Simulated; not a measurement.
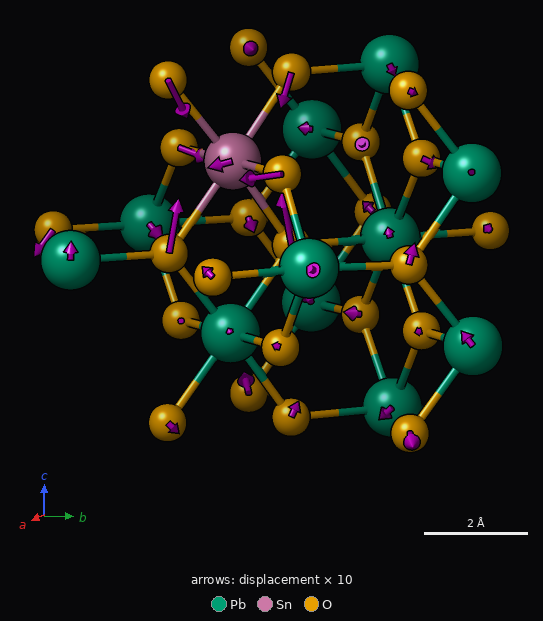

A relaxation of solid Pb₂₃SnO₄₈ (a generated structure, set up in P1). The starting structure is drawn; purple arrows show the displacements, magnified 10 times.

A ball-and-stick model of the atoms within 5.0 Å of the atom that moves most (axes of the cell of the calculation), seen slightly off an axis.

Computed with DFT, PBEsol, PAW, plane waves. Set-up: plane-wave cutoff 420 eV; k-point mesh 1 × 1 × 1; mesh shifted by (0.25, 0.25, 0.25); no spin polarisation; cell relaxed at fixed alpha, beta, gamma; force threshold 0.03 eV/Å; at most 80 steps.

Describe the change and its energy.

Answer. The atom that moves furthest relative to the cell is an O atom (0.12 Å along [1 0 3]). Largest moves by element: O 0.12 Å, Pb 0.07 Å, Sn 0.05 Å. Cell: a 9.967 → 9.978 Å (+0.1 %), b 9.967 → 9.976 Å (+0.1 %), c 10.194 → 10.198 Å (0.0 %). Volume +0.2 %. Among the contacts that change: O–Sn 2.227 → 2.088 Å, O–Sn 2.180 → 2.090 Å, O–Pb 2.257 → 2.174 Å, O–Sn 2.157 → 2.089 Å. Bond angles that change, for instance: Pb–O–Sn 126.3° → 131.1°, Pb–O–Pb 129.6° → 125.0°, O–Pb–O 78.2° → 73.8°. Within 0.06 Å the space group is P1 at the start and Cmmm at the end; at a tighter tolerance small leftover displacements or strains of the cell lower it. Over 6 geometry steps the energy falls by 13.2 meV per atom. The largest force component goes from 1.4 to 0.015 eV/Å. Pressure: 0.62 GPa at the start and 0.01 GPa at the end.

The run behind this (72 atoms in its input) took 8.3 s of wall time on one NVIDIA GB200 GPU, with 8 threads of Arm Neoverse V2. Command: `dft run in.yaml --threads 8 --pin off --max-ram 118750MiB --runs-dir r --events-out ev --progress --plain --backend cuda --devices 0, --max-vram 170GiB`. The host was shared with other jobs. The program was a development build.
